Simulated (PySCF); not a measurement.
Run report: C2H3F2GeN, spin–spin coupling calculation

C2H3F2GeN, computed with HCTH407/aug-pcSseg-1 indirect spin-spin coupling, non-relativistic, IEF-PCM chloroform (PySCF 2.14.0).

The geometry comes from this level: GFN2-xTB. It belongs to a series of runs on one base structure; here: solvent chloroform; HCTH407/aug-pcSseg-1; aux def2-universal-jkfit; guess atom. Figures and captions count atoms from 1; the log counts them from 0 in places.

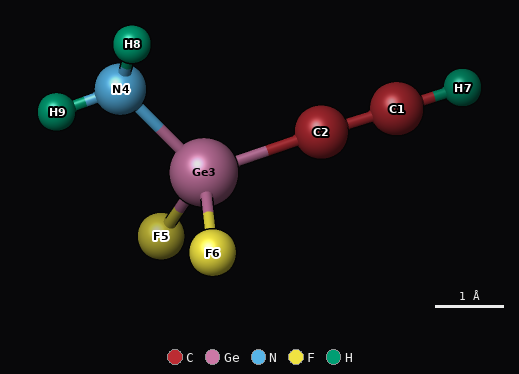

Figure 1. The structure (ball-and-stick view, seen at a tilt; atoms are numbered from 1 in the order of the input). Sticks mark near contacts.

### Summary

| quantity | value |
| --- | --- |
| outcome | converged |
| total energy | −2410.325128 hartree |
| HOMO | −7.07 eV |
| LUMO | −1.73 eV |
| dipole moment | 3.70 D |
| hardware | 1 CPU thread, shared host |
| wall time | 69 s |
| peak memory | 0.79 GiB |

### Remarks

Settings chosen away from the usual ones: solvent chloroform; HCTH407/aug-pcSseg-1; aux def2-universal-jkfit; guess atom. Spin–orbit coupling is left out, which matters for the heavy atoms.

### Input file
```
{"job": {"kind": "j", "xc": "HCTH407", "basis": "aug-pcSseg-1", "solvent": "chloroform", "scf": {"aux": "def2-universal-jkfit", "guess": "atom"}}, "charge": 0, "multiplicity": 1}
C      2.286295     1.246790     0.114525
C      1.303899     0.558217     0.171264
Ge    -0.230362    -0.545601     0.311698
N     -1.617766    -0.171922    -0.751511
F      0.169435    -2.185379    -0.017593
F     -0.671135    -0.636750     1.999662
H      3.145216     1.854289     0.056221
H     -2.019103     0.752639    -0.711360
H     -2.352917    -0.866289    -0.770846
```

The first line tells a small driver script what to run in PySCF; the rest is the geometry in Å.

Run as:
```bash
OMP_NUM_THREADS=1 python <driver script> task.json out
```

### The program's output
```
final grid: 85776 points
cycle   1  E = -2409.6727840721  dE =  1.246e+00  |g| = 1.781e+00  |ddm| = 5.422e+00
cycle   2  E = -2408.3371628928  dE =  1.336e+00  |g| = 2.933e+00  |ddm| = 5.098e+00
cycle   3  E = -2410.3012986440  dE = -1.964e+00  |g| = 3.428e-01  |ddm| = 3.792e+00
cycle   4  E = -2410.3154769514  dE = -1.418e-02  |g| = 1.959e-01  |ddm| = 9.283e-01
cycle   5  E = -2410.3233633319  dE = -7.886e-03  |g| = 8.680e-02  |ddm| = 3.221e-01
cycle   6  E = -2410.3249380998  dE = -1.575e-03  |g| = 2.693e-02  |ddm| = 1.021e-01
cycle   7  E = -2410.3251055233  dE = -1.674e-04  |g| = 1.061e-02  |ddm| = 5.441e-02
cycle   8  E = -2410.3251257555  dE = -2.023e-05  |g| = 3.526e-03  |ddm| = 1.421e-02
cycle   9  E = -2410.3251278964  dE = -2.141e-06  |g| = 7.934e-04  |ddm| = 4.580e-03
cycle  10  E = -2410.3251279993  dE = -1.029e-07  |g| = 1.625e-04  |ddm| = 2.487e-03
cycle  11  E = -2410.3251280037  dE = -4.401e-09  |g| = 8.851e-05  |ddm| = 2.579e-04
cycle  12  E = -2410.3251280048  dE = -1.101e-09  |g| = 3.628e-05  |ddm| = 1.001e-04
cycle  13  E = -2410.3251280050  dE = -2.119e-10  |g| = 7.410e-06  |ddm| = 4.750e-05
converged SCF energy = -2410.3251280050

Indirect spin-spin couplings (Hz)
  i      j    bonds     total        FC       PSO       DSO        SD
  0 C    1 C    1    195.476   180.127     5.599     0.168     9.582
  0 C    3 N    3     -1.885    -1.857    -0.070     0.040     0.002
  0 C    4 F    3      6.406     7.386     0.054    -0.356    -0.678
  0 C    5 F    3      6.668     7.193     0.640    -0.320    -0.846
  0 C    6 H    1    237.768   237.262    -0.969     0.449     1.026
  0 C    7 H    4     -0.162    -0.102     0.179    -0.215    -0.024
  0 C    8 H    4      0.829     1.016     0.367    -0.527    -0.028
  1 C    3 N    2     -9.604    -9.724     0.084     0.049    -0.013
  1 C    4 F    2     21.488    22.909    -1.917    -0.386     0.882
  1 C    5 F    2     29.455    31.305    -2.250    -0.306     0.706
  1 C    6 H    2     28.276    23.696     5.115    -1.034     0.499
  1 C    7 H    3     -1.009    -0.852     0.022    -0.166    -0.012
  1 C    8 H    3      5.675     6.071     0.341    -0.809     0.072
  3 N    4 F    2     -8.344   -12.746     4.643     0.165    -0.406
  3 N    5 F    2      0.818     0.711     2.896     0.244    -3.033
  3 N    7 H    1    -75.033   -71.687    -2.399    -0.480    -0.465
  3 N    8 H    1    -73.784   -70.452    -2.394    -0.493    -0.445
  4 F    5 F    2    -16.192    14.268   -63.117    -1.360    34.018
  4 F    6 H    4     -1.705    -1.124     0.410    -1.203     0.212
  4 F    7 H    3     15.726    17.967     0.765    -3.571     0.565
  4 F    8 H    3     -3.982    -1.901    -1.463    -0.091    -0.527
  5 F    6 H    4     -1.094    -0.575     0.396    -1.127     0.212
  5 F    7 H    3     -6.791    -6.533     0.870    -1.371     0.243
  5 F    8 H    3     -7.430    -6.349     0.246    -1.122    -0.205
  6 H    7 H    5     -0.273    -0.032     0.587    -0.821    -0.007
  6 H    8 H    5     -0.447     0.044     1.055    -1.572     0.025
  7 H    8 H    2     -7.642    -9.445     5.146    -3.783     0.440
```

Hardware: one thread of Intel Xeon at 2.7 GHz. The machine was shared with other jobs.
